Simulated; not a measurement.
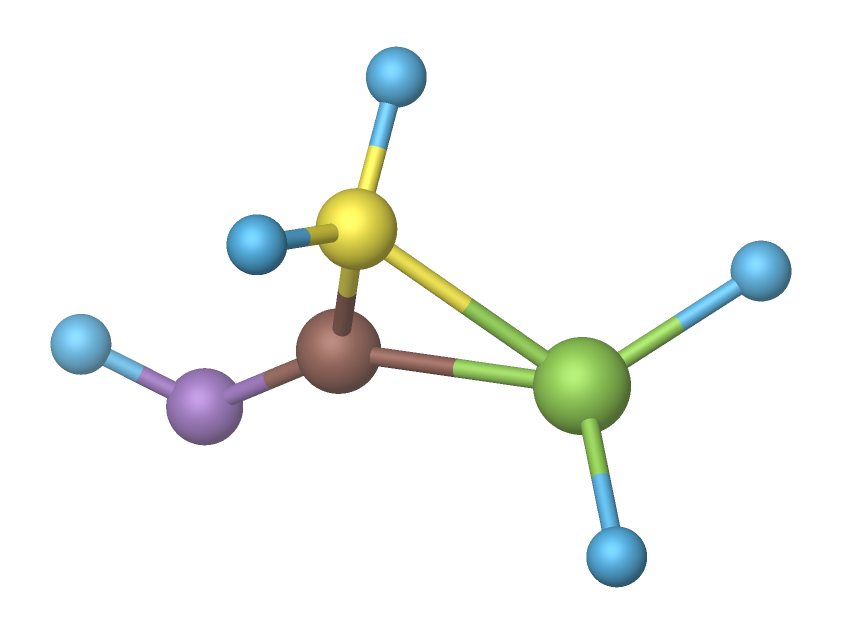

Colours: boron brown, oxygen purple, carbon yellow, silicon green, hydrogen blue.

Computed geometry: PBE0-D4/def2-TZVP optimisation. No frequency run is at hand to confirm it as a minimum.

Count the atoms of each element.

Answer. CH5BOSi, 9 atoms: 1 carbon, 5 hydrogen, 1 boron, 1 oxygen and 1 silicon.

Count the bonded pairs by element.

Answer. 2 Si–H, 2 C–H, 1 B–O, 1 B–Si, 1 O–H, 1 C–Si, 1 C–B. Sticks follow a distance rule.

More results for the same structure follow; atom numbers are the same in all pictures, views and colours differ.

Geometry

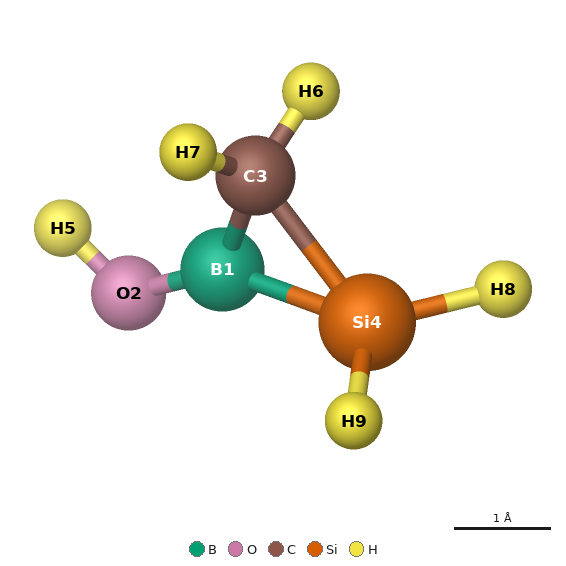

Numbered structure. No frequency run is at hand to confirm it as a minimum.

Which atoms are bonded, and how long are the bonds?

```
  bond  length (Å)
 B1–O2       1.338
 B1–C3       1.549
B1–Si4       1.945
 O2–H5       0.964
C3–Si4       1.924
 C3–H6       1.094
 C3–H7       1.089
Si4–H8       1.483
Si4–H9       1.484
```

Dipole moment

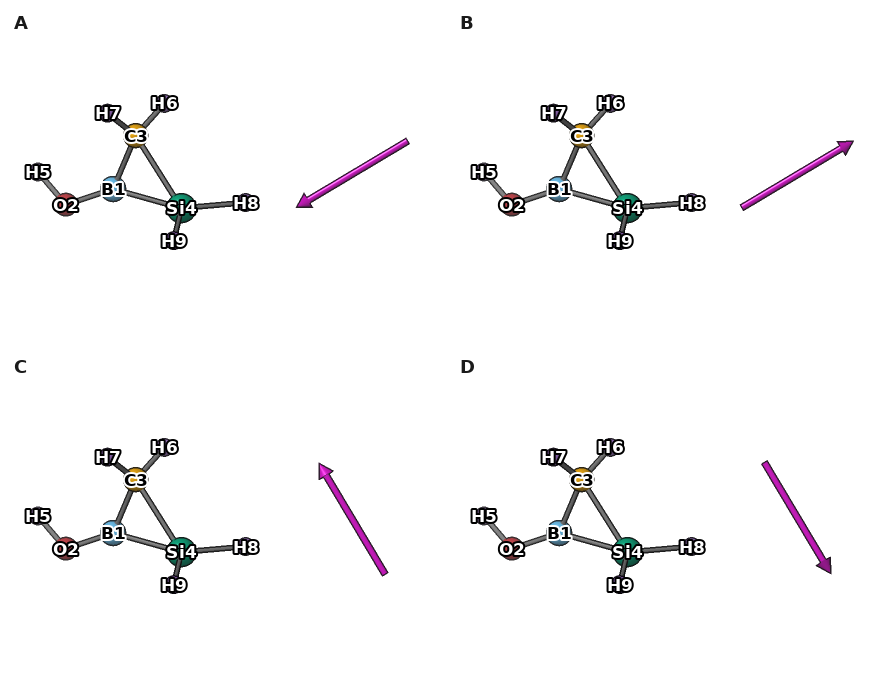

The same molecule four times, each with an arrow. No frequency run is at hand to confirm it as a minimum. Method: RKS PBE0-D4/def2-TZVP.

Which arrow points along the dipole moment, from the negative to the positive end?

Answer. C. The dipole moment is 1.96 D; it points from the side of H8, H9 to the side of H5, H7 (the outermost atoms at the two ends).

Charges

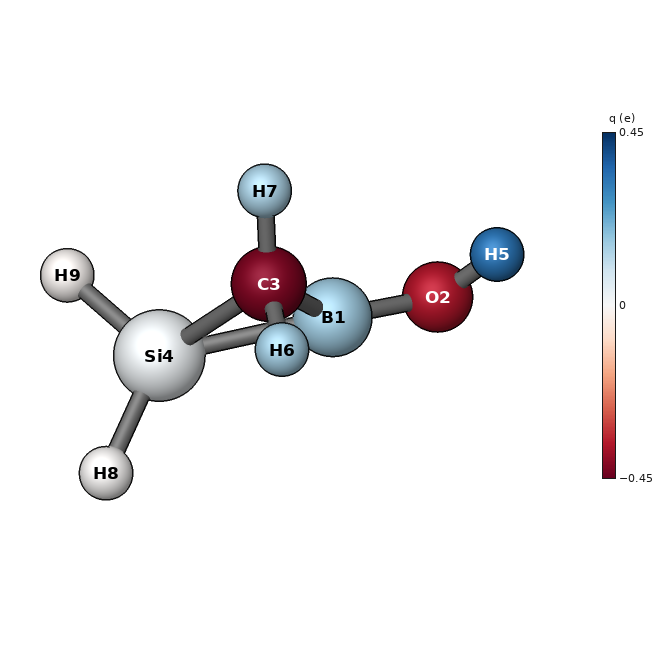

Atoms are coloured by their Mulliken charges. No frequency run is at hand to confirm it as a minimum. Method: RKS PBE0-D4/def2-TZVP.

Give the Mulliken charges atom by atom.

| atom | value (e) |
| --- | --- |
| B1 | 0.16 |
| O2 | −0.37 |
| C3 | −0.42 |
| Si4 | 0.02 |
| H5 | 0.33 |
| H6 | 0.15 |
| H7 | 0.14 |
| H8 | −0.01 |
| H9 | −0.01 |

Electronic properties

No frequency run is at hand to confirm it as a minimum. Properties computed with RHF-CCSD(T), frozen core/def2-TZVPP.

What is the T1 diagnostic?

Answer. 0.014.

Mulliken values depend strongly on the basis set and can even reverse the polarity of a bond.

Wall-clock times with 9 atoms in the input: PBE0-D4/def2-TZVP, 47 s; CCSD(T)/def2-TZVPP, 70 s. They ran on 2 threads of Arm Neoverse V1. Launch command: `dft run in.yaml --threads 2 --pin off --events-out ev --progress --plain --max-ram 4352MiB`. Each time covers all that its run computed. The hosts were shared with other jobs. The program was a development build.
